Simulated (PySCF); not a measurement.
**Run report: Bi²⁺, atomic calculation**

- system: Bi²⁺, configuration 1s2 2s2 2p6 3s2 3p6 3d10 4s2 4p6 4d10 4f14 5s2 5p6 5d10 6s1 6p2, multiplicity 4.
- method: unrestricted r2SCAN, x2c-TZVPPall, spin-free X2C-1e, Gaussian nucleus (PySCF)

**The input**
```python
from pyscf import gto, scf, dft, mp, cc
import basis_set_exchange as bse
mol = gto.M(atom="Bi 0 0 0", charge=2, spin=3, symmetry="D2h",
            basis=gto.basis.parse(bse.get_basis("x2c-TZVPPall", elements=["Bi"], fmt="nwchem")),
            nucmod="G")
mf = dft.UKS(mol, xc="R2SCAN").sfx2c1e()
mf.irrep_nelec = {'Ag': (12, 11), 'B1g': (3, 3), 'B2g': (3, 3), 'B3g': (3, 3), 'Au': (1, 1), 'B1u': (7, 6), 'B2u': (7, 6), 'B3u': (6, 6)}
mf.kernel()
```

The script is an equivalent of what the driver set up; the driver started from orbitals of its own, so the log can be shorter than this script's would be, and it computed the properties (radii, ⟨L²⟩, response) afterwards. It held the occupations shell by shell, which the script's counts by irreducible representation don't always enforce.

**The program's output (extracts)**
```
damping factor = 0
level_shift factor = 0
DIIS = <class 'pyscf.scf.diis.CDIIS'>
diis_start_cycle = 1
diis_space = 10
diis_damp = 0
SCF conv_tol = 1e-09
SCF conv_tol_grad = None
number electrons alpha = 42  beta = 39
XC functionals = R2SCAN
    J. W. Furness, A. D. Kaplan, J. Ning, J. P. Perdew, and J. Sun.,  J. Phys. Chem. Lett. 11, 8208-8215 (2020)
    J. W. Furness, A. D. Kaplan, J. Ning, J. P. Perdew, and J. Sun.,  J. Phys. Chem. Lett. 11, 9248-9248 (2020)
    J. W. Furness, A. D. Kaplan, J. Ning, J. P. Perdew, and J. Sun.,  J. Phys. Chem. Lett. 11, 8208-8215 (2020)
    J. W. Furness, A. D. Kaplan, J. Ning, J. P. Perdew, and J. Sun.,  J. Phys. Chem. Lett. 11, 9248-9248 (2020)
cycle= 1 E= -21534.0730296036  delta_E= -0.0184  |g|= 0.0842  |ddm|= 0.385
cycle= 2 E= -21534.0731978949  delta_E= -0.000168  |g|= 0.05  |ddm|= 0.0721
cycle= 3 E= -21534.073412994  delta_E= -0.000215  |g|= 0.00787  |ddm|= 0.0343
cycle= 4 E= -21534.0734220867  delta_E= -9.09e-06  |g|= 0.000203  |ddm|= 0.00652
cycle= 5 E= -21534.0734221014  delta_E= -1.47e-08  |g|= 2.5e-05  |ddm|= 0.000265
cycle= 6 E= -21534.0734221016  delta_E= -2.04e-10  |g|= 1.4e-06  |ddm|= 3.9e-05
converged SCF energy = -21534.0734221016  <S^2> = 3.7539168  2S+1 = 4.0019579
```

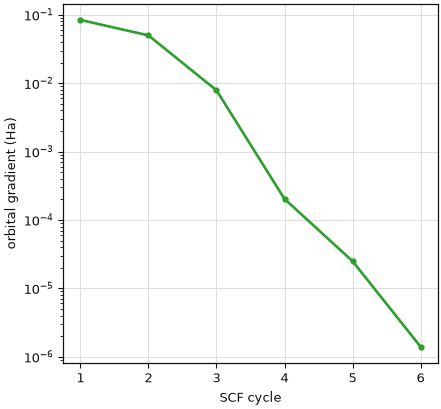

*Convergence: orbital gradient against the SCF cycle.*

The residual falls at every step. It goes from 0.084 to 1.4×10⁻⁶ in 6 steps.

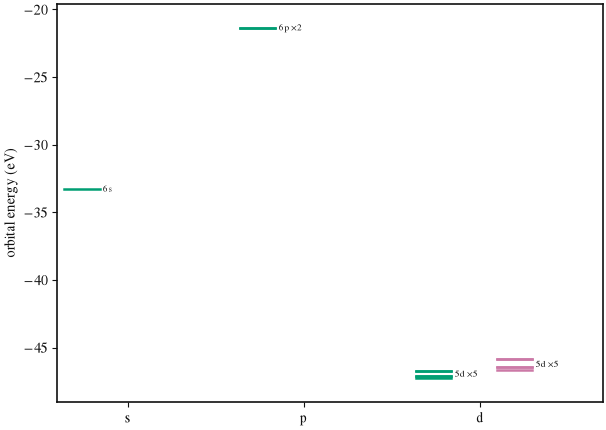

*Orbital energies of the mean field, from the top down to −47.2 eV, by angular momentum, α spin at the left of each column and β at the right; ×n counts the orbitals under one label. Empty levels that the record names by l alone aren't drawn.*

The highest filled orbital is 6p α at −21.4 eV, the lowest empty one s β at −29.5 eV.

**Results in brief**

- outcome: converged
- total energy: −21534.0734 hartree
- ⟨S²⟩: 3.754
- ⟨L²⟩: 2.01
- SCF iterations: 6
- hardware: 1 CPU thread, shared host
- CPU time: 8.9 s (integrals apart)

**Remarks**

This is not the ground configuration of the species.
